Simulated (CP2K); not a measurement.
# SnH2ClO2 (SMILES [OH][Sn]([OH])[Cl]) at UPBE/DZVP-MOLOPT-SR-GTH (core potential)

Aim: the vertical doublet–quartet gap of SnH2ClO2 at UPBE/DZVP-MOLOPT-SR-GTH (core potential), from 2 runs. 

The calculation is run with CP2K 2026.2.

4 further runs of the same task are left out: 2 that didn't finish, 2 set aside as unsound or not needed. Runs told in other sessions of the task aren't counted.

**1. Starting point**

SnH2ClO2: 6 atoms, total charge 0, spin state doublet. As SMILES, `[OH][Sn]([OH])[Cl]`. The shape is that of a PBE0-D4/def2-TZVP optimisation. This is one conformer, not always the lowest.

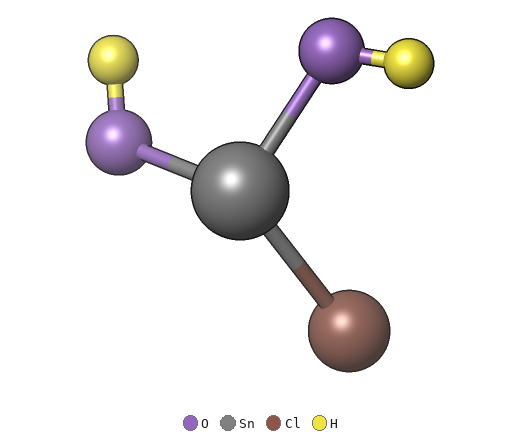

Viewed from a chosen angle; oxygen purple, tin grey, chlorine brown, hydrogen yellow.

**2. The energy at UPBE/DZVP-MOLOPT-SR-GTH (core potential)**

run.inp reads:

```
&GLOBAL
   PROJECT_NAME run
   RUN_TYPE ENERGY
   PRINT_LEVEL MEDIUM
&END GLOBAL

&FORCE_EVAL
   METHOD QUICKSTEP
   &DFT
      BASIS_SET_FILE_NAME BASIS_MOLOPT
      POTENTIAL_FILE_NAME GTH_POTENTIALS
      MULTIPLICITY 2
      UNRESTRICTED_KOHN_SHAM T
      &QS
         METHOD GPW
         EPS_DEFAULT 1.0E-10
      &END QS
      &MGRID
         CUTOFF 400
         REL_CUTOFF 50
         NGRIDS 4
      &END MGRID
      &POISSON
         PERIODIC NONE
         POISSON_SOLVER MULTIPOLE
      &END POISSON
      &SCF
         SCF_GUESS ATOMIC
         EPS_SCF 1.0E-05
         MAX_SCF 40
         &OT
            MINIMIZER DIIS
            PRECONDITIONER FULL_ALL
         &END OT
         &OUTER_SCF
            EPS_SCF 1.0E-05
            MAX_SCF 2
         &END OUTER_SCF
      &END SCF
      &XC
         &XC_FUNCTIONAL PBE
         &END XC_FUNCTIONAL
      &END XC
      &PRINT
         &MOMENTS
            PERIODIC F
            REFERENCE COM
            MAX_MOMENT 1
         &END MOMENTS
         &MO_CUBES
            NLUMO 2
            NHOMO -1
            WRITE_CUBE F
         &END MO_CUBES
         &HIRSHFELD OFF
         &END HIRSHFELD
      &END PRINT
   &END DFT
   &SUBSYS
      &CELL
         ABC 9.7 10.5 9.7
         PERIODIC NONE
      &END CELL
      &COORD
         SCALED T
         O    0.45161340   0.64341429   0.45880412
         Sn   0.53606701   0.47972857   0.40711340
         O    0.62727320   0.42928095   0.57901031
         Cl   0.36080928   0.33126190   0.36104124
         H    0.37580928   0.66873810   0.40105155
         H    0.63919072   0.50167143   0.63895876
      &END COORD
      &KIND O
         BASIS_SET DZVP-MOLOPT-SR-GTH-q6
         POTENTIAL GTH-PBE-q6
      &END KIND
      &KIND Sn
         BASIS_SET DZVP-MOLOPT-SR-GTH-q4
         POTENTIAL GTH-PBE-q4
      &END KIND
      &KIND Cl
         BASIS_SET DZVP-MOLOPT-SR-GTH-q7
         POTENTIAL GTH-PBE-q7
      &END KIND
      &KIND H
         BASIS_SET DZVP-MOLOPT-SR-GTH-q1
         POTENTIAL GTH-PBE-q1
      &END KIND
   &END SUBSYS
&END FORCE_EVAL
```

Launch:

```bash
$ OMP_NUM_THREADS=1 cp2k.psmp -i run.inp > run.out 2>&1
```

The log of the run:

```text
CP2K| version string:                                       CP2K version 2026.2
[...]
 GLOBAL| Method name                                                        CP2K
[...]
 GLOBAL| Run type                                                         ENERGY
[...]
 DFT| Spin unrestricted (spin-polarized) Kohn-Sham calculation               UKS
 DFT| Multiplicity                                                             2
[...]
 DFT| Charge                                                                   0
[...]
 FUNCTIONAL| PBE:
 QS| Method:                                                                 GPW
[...]
 QS| Density cutoff [a.u.]:                                                200.0
[...]
 QS| Relative density cutoff [a.u.]:                                        25.0
[...]
                             - Atoms:                                          6
[...]
                             - Spherical basis functions:                     62
[...]
 Number of electrons:                                                         13
[...]
     1 OT DIIS     0.15E+00    1.7     0.10703272       -49.2178079647 -4.92E+01
[...]
    33 OT DIIS     0.15E+00    1.9     0.00000850       -51.7071777002 -1.88E-07
  *** SCF run converged in    33 steps ***
[...]
  Overlap energy of the core charge distribution:               0.00000022858640
  Self energy of the core charge distribution:               -127.04748800265956
  Core Hamiltonian energy:                                     34.09552194506801
  Hartree energy:                                              52.91128354527373
  Exchange-correlation energy:                                -11.66649541650577
  Total energy:                                               -51.70717770023720
[...]
                     Mulliken Population Analysis
 #  Atom  Element  Kind  Atomic population (alpha,beta) Net charge  Spin moment
       1     O        1         3.328965     3.191975    -0.520939     0.136990
       2     Sn       2         1.781460     1.200840     1.017700     0.580620
       3     O        1         3.325938     3.193615    -0.519553     0.132322
       4     Cl       3         3.714094     3.558648    -0.272742     0.155446
       5     H        4         0.424377     0.429013     0.146611    -0.004636
       6     H        4         0.425167     0.425909     0.148924    -0.000743
 # Total charge and spin       13.000000    12.000000    -0.000000     1.000000
[...]
  Dipole moment [Debye]
    X=  0.6052942E+00 Y=  0.1844193E+01 Z= -0.1239864E+01  Total=      2.3031916
[...]
 HOMO - LUMO gap [eV] :    2.363326
 ENERGY| Total FORCE_EVAL ( QS ) energy [hartree]            -51.707177700237196
[...]
```

It took 66 s on 1 thread of Arm Neoverse V1, shared host; peak memory 0.95 GiB.

**3. The quartet, same level**

run.inp reads:

```
&GLOBAL
  PROJECT run
  RUN_TYPE ENERGY
  PRINT_LEVEL MEDIUM
&END GLOBAL

&FORCE_EVAL
  METHOD Quickstep
  &DFT
    BASIS_SET_FILE_NAME BASIS_MOLOPT
    POTENTIAL_FILE_NAME GTH_POTENTIALS
    MULTIPLICITY 4
    LSD T
    ! Quickstep
    &QS
      METHOD GPW
      EPS_DEFAULT 1.0E-10
    &END QS
    &MGRID
      CUTOFF 400
      REL_CUTOFF 50
      NGRIDS 4
    &END MGRID
    &POISSON
      PERIODIC NONE
      POISSON_SOLVER MULTIPOLE
    &END POISSON
    ! self-consistent field
    &SCF
      SCF_GUESS ATOMIC
      EPS_SCF 1.0E-05
      MAX_SCF 40
      &OT
        MINIMIZER DIIS
        PRECONDITIONER FULL_ALL
      &END OT
      &OUTER_SCF
        EPS_SCF 1.0E-05
        MAX_SCF 2
      &END OUTER_SCF
    &END SCF
    ! functional
    &XC
      &XC_FUNCTIONAL PBE
      &END XC_FUNCTIONAL
    &END XC
    &PRINT
      &MOMENTS
        PERIODIC F
        REFERENCE COM
        MAX_MOMENT 1
      &END MOMENTS
      &MO_CUBES
        NLUMO 2
        NHOMO -1
        WRITE_CUBE F
      &END MO_CUBES
      &HIRSHFELD OFF
      &END HIRSHFELD
    &END PRINT
  &END DFT
  ! atoms, cell and kinds
  &SUBSYS
    ! vacuum box
    &CELL
      ABC 9.7 10.5 9.7
      PERIODIC NONE
    &END CELL
    &COORD
      UNIT bohr
      O     -0.8454635     2.6465614    -0.2991436
      Sn     0.7026002    -0.6013109    -1.2466523
      O      2.3744409    -1.6022988     1.9042770
      Cl    -2.5099342    -3.5472049    -2.0911709
      H     -2.2349791     3.1490396    -1.3577682
      H      2.5928932    -0.1659180     3.0031528
    &END COORD
    &TOPOLOGY
      &CENTER_COORDINATES
      &END CENTER_COORDINATES
    &END TOPOLOGY
    &KIND O
      BASIS_SET DZVP-MOLOPT-SR-GTH-q6
      POTENTIAL GTH-PBE-q6
    &END KIND
    &KIND Sn
      BASIS_SET DZVP-MOLOPT-SR-GTH-q4
      POTENTIAL GTH-PBE-q4
    &END KIND
    &KIND Cl
      BASIS_SET DZVP-MOLOPT-SR-GTH-q7
      POTENTIAL GTH-PBE-q7
    &END KIND
    &KIND H
      BASIS_SET DZVP-MOLOPT-SR-GTH-q1
      POTENTIAL GTH-PBE-q1
    &END KIND
  &END SUBSYS
&END FORCE_EVAL
```

Launch:

```bash
$ OMP_NUM_THREADS=1 cp2k.psmp -i run.inp > run.out 2>&1
```

The log of the run:

```text
CP2K| version string:                                       CP2K version 2026.2
[...]
 GLOBAL| Method name                                                        CP2K
[...]
 GLOBAL| Run type                                                         ENERGY
[...]
 DFT| Spin unrestricted (spin-polarized) Kohn-Sham calculation               UKS
 DFT| Multiplicity                                                             4
[...]
 DFT| Charge                                                                   0
[...]
 FUNCTIONAL| PBE:
 QS| Method:                                                                 GPW
[...]
 QS| Density cutoff [a.u.]:                                                200.0
[...]
 QS| Relative density cutoff [a.u.]:                                        25.0
[...]
                             - Atoms:                                          6
[...]
                             - Spherical basis functions:                     62
[...]
 Number of electrons:                                                         14
[...]
     1 OT DIIS     0.15E+00    1.8     0.10248962       -49.2845026462 -4.93E+01
[...]
    12 OT DIIS     0.15E+00    1.9     0.00000833       -51.4761233634 -1.03E-07
  *** SCF run converged in    12 steps ***
[...]
  Overlap energy of the core charge distribution:               0.00000022858651
  Self energy of the core charge distribution:               -127.04748800265956
  Core Hamiltonian energy:                                     34.26533590683368
  Hartree energy:                                              52.92107674789349
  Exchange-correlation energy:                                -11.61504824403787
  Total energy:                                               -51.47612336338376
[...]
                     Mulliken Population Analysis
 #  Atom  Element  Kind  Atomic population (alpha,beta) Net charge  Spin moment
       1     O        1         3.408354     2.850228    -0.258582     0.558126
       2     Sn       2         2.572744     0.969761     0.457495     1.602983
       3     O        1         3.380950     3.033138    -0.414088     0.347811
       4     Cl       3         3.803951     3.310340    -0.114291     0.493611
       5     H        4         0.416944     0.412306     0.170750     0.004638
       6     H        4         0.417058     0.424227     0.158716    -0.007169
 # Total charge and spin       14.000000    11.000000    -0.000000     3.000000
[...]
  Dipole moment [Debye]
    X=  0.3693957E+00 Y=  0.1985215E+01 Z=  0.5610839E-01  Total=      2.0200697
[...]
 HOMO - LUMO gap [eV] :    0.100020
 ENERGY| Total FORCE_EVAL ( QS ) energy [hartree]            -51.476123363383756
[...]
```

Run time: 1.7 min. Hardware: 1 thread of Arm Neoverse V1, shared host; peak memory 0.95 GiB.

**4. What came out**

Level: UPBE/DZVP-MOLOPT-SR-GTH (core potential).

| quantity | value |
| --- | --- |
| doublet: total energy | -51.70718 Eh |
| doublet: dipole moment | 2.30 D |
| doublet: HOMO energy (highest over α and β) | -6.10 eV |
| doublet: LUMO energy (lowest over α and β) | -5.00 eV |
| doublet: ⟨S²⟩ | 0.753 |
| quartet: total energy | -51.47612 Eh |
| quartet: dipole moment | 2.02 D |
| quartet: HOMO energy (highest over α and β) | -1.43 eV |
| quartet: ⟨S²⟩ | 3.754 |
| vertical energy of the quartet above the doublet | 6.287 eV |

At this shape the quartet lies 6.29 eV (145 kcal/mol) above the doublet.
